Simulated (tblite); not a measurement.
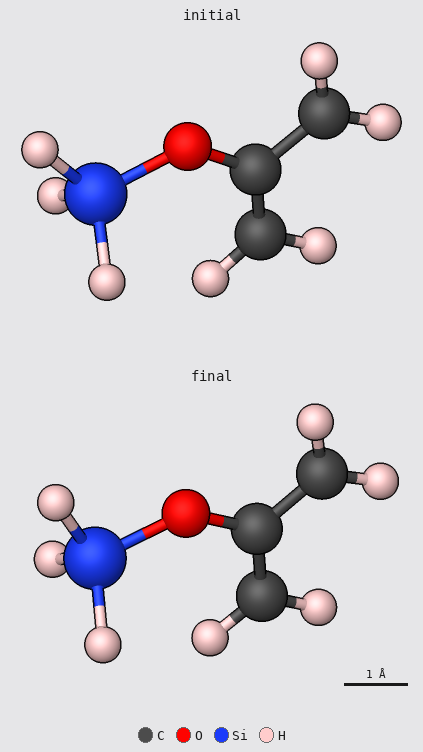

The structure of C₃H₇OSi (multiplicity 2) before (top) and after (bottom) a relaxation, at one scale.

A ball-and-stick model, seen from a free direction.

Method: tblite, GFN2-xTB geometry optimisation, gas phase. 

**What changed between the two?**

An H atom moves most after the best rigid fit: 0.28 Å. By element the largest moves are H 0.28 Å, O 0.12 Å, Si 0.06 Å, C 0.05 Å. Some distances before and after: C–C 1.427 → 1.380 Å, C–C 1.343 → 1.377 Å, O–Si 1.654 → 1.622 Å, H–Si 1.483 → 1.454 Å. Bond angles that change, for instance: O–Si–H 109.7° → 99.1°, C–O–Si 126.5° → 134.5°, C–C–O 127.5° → 121.0°. After 41 geometry steps the energy has fallen by 0.209 eV.

Time and hardware: the GFN2-xTB geometry optimisation behind this (12 atoms in its input) took 0.17 s on one thread of Arm Neoverse V1, with a peak memory of 0.18 GiB. The host was shared with other jobs, which can slow a run.
